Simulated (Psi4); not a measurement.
**Run report: AsF₃, energy and gradient calculation**

AsF₃ (arsenic trifluoride), computed with HSE06/cc-pVDZ, RKS (Psi4 1.11).

The run did not end well. The geometry comes from this level: PBE0-D4/def2-TZVP.

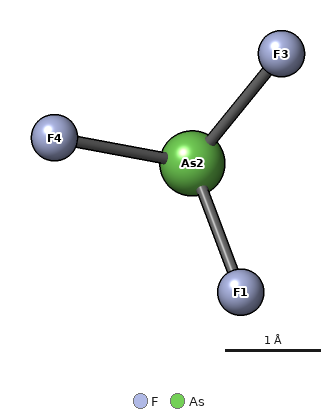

The structure (ball-and-stick view, seen on its broad side; atoms are numbered from 1 in the order of the input). Bond lengths as drawn: As–F 1.72 Å.

**The input (asf3.json)**
```
{
 "schema_name": "qcschema_input",
 "schema_version": 1,
 "molecule": {
  "schema_name": "qcschema_molecule",
  "schema_version": 2,
  "symbols": ["F", "As", "F", "F"],
  "geometry": [-0.84257219, 0.74755676, 2.5750353, -0.87295898, -0.86405837, -0.23740629, 2.27517356, -1.63637054, -0.21304772, -0.55966129, 1.75287216, -2.12458129],
  "molecular_charge": 0,
  "molecular_multiplicity": 1,
  "fix_symmetry": "c1"
 },
 "driver": "gradient",
 "model": {
  "method": "hse06",
  "basis": "cc-pVDZ"
 },
 "keywords": {
  "puream": true,
  "e_convergence": 1e-09,
  "d_convergence": 1e-08,
  "scf_type": "pk",
  "dft_radial_points": 99,
  "dft_spherical_points": 590,
  "scf_properties": ["MULLIKEN_CHARGES", "LOWDIN_CHARGES", "WIBERG_LOWDIN_INDICES"]
 }
}
```

Hardware: 1 thread of Intel Xeon @ 2.50GHz (Skylake/Cascade Lake), 189 GiB of memory available, shared host.

Run as:
```bash
psi4 --qcschema asf3.json -n 1 --memory 2200MB
```

**File result.json**
```
{
 "driver": "gradient",
 "model": {
  "method": "hse06",
  "basis": "cc-pVDZ"
 }
}
```

**Outcome**

| quantity | value |
| --- | --- |
| outcome | stopped at the time limit |
| wall time | 2.4 min |
| peak memory | 0.84 GiB |

The run was cut off by its time limit, so the output is incomplete.
